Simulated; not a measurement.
The input:

```
crystal:
  lattice:
    - [8.156347, 0.0, 0.0]
    - [0.0, 7.018775, 0.0]
    - [0.0, 0.0, 6.732874]
  atoms:
    - { symbol: Sb, position: [0.24741, 0.17426, 0.33723] }
    - { symbol: Sb, position: [0.25259, 0.82574, 0.83723] }
    - { symbol: Sb, position: [0.75259, 0.17426, 0.33723] }
    - { symbol: Sb, position: [0.74741, 0.82574, 0.83723] }
    - { symbol: Sr, position: [0.0, 0.34747, 0.84124] }
    - { symbol: Sr, position: [0.5, 0.65253, 0.34124] }
    - { symbol: Si, position: [0.0, 0.6743, 0.3451] }
    - { symbol: Si, position: [0.5, 0.3257, 0.8451] }
    - { symbol: S, position: [0.0, 0.3611, 0.4632] }
    - { symbol: S, position: [0.5, 0.6389, 0.9632] }
    - { symbol: S, position: [0.0, 0.6784, 0.9961] }
    - { symbol: S, position: [0.5, 0.3216, 0.4961] }
    - { symbol: S, position: [0.26269, 0.1724, 0.9589] }
    - { symbol: S, position: [0.23731, 0.8276, 0.4589] }
    - { symbol: S, position: [0.73731, 0.1724, 0.9589] }
    - { symbol: S, position: [0.76269, 0.8276, 0.4589] }
  symmetry: { tolerance: 0.0003 }
kpoints:
  mp_grid: { grid: [4, 5, 5], shift: [0, 0, 0] }
magnetization:
  spin_polarized: false
scf:
  occupations: { method: gaussian, width: 0.099 }
  lower_state_search: "off"
  max_iter: 200
hamiltonian:
  pseudopotentials: { kind: paw }
  xc: r2scan
basis:
  ecutwfc: 500
  fft_grid_basis: typed
output:
  forces: true
  stress: true
  eigenvalues: true
  bader: true
  populations: true
  elf: true
  write_potential: true
  volumetric_format: npy
  dos:
    e_range: [-12, 8]
    de: 0.05
    projected: { site_lists: { S: [S], Sb: [Sb], Si: [Si], Sr: [Sr] } }
checkpoint:
  read: saved_state
```

What does the calculation give for the electronic structure?

It is a metal. The density of states at the Fermi level is about 11 per eV and cell (mean within 0.25 eV), or 0.68 per atom. By projected weight, the states within 0.3 eV of the Fermi level are Sb 5p (55 %) and S 3p (25 %). The tallest peak in the window is at −4.4 eV; by projected weight it is S 3p (85 %).

The structure was built from a prototype or by substitution, so it need not be a known phase. The atoms aren't at rest in this cell (largest force 3.0 eV/Å), so the relaxed material can differ. The cell is at 16 GPa in this functional.

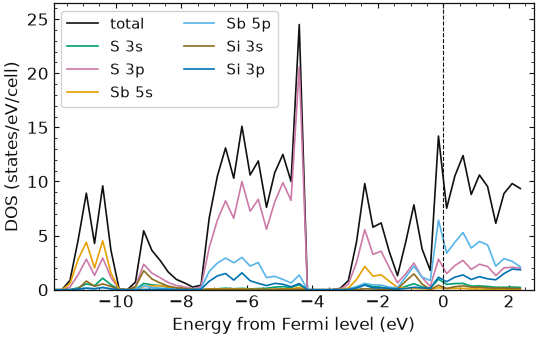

Density of states. Energies are counted from the Fermi level. The partial curves are projected on Löwdin-orthogonalised atomic shells.

Run time: the run behind this (16 atoms in its input) took 8 min of wall time on one thread (processor not recorded). The program was a development build.
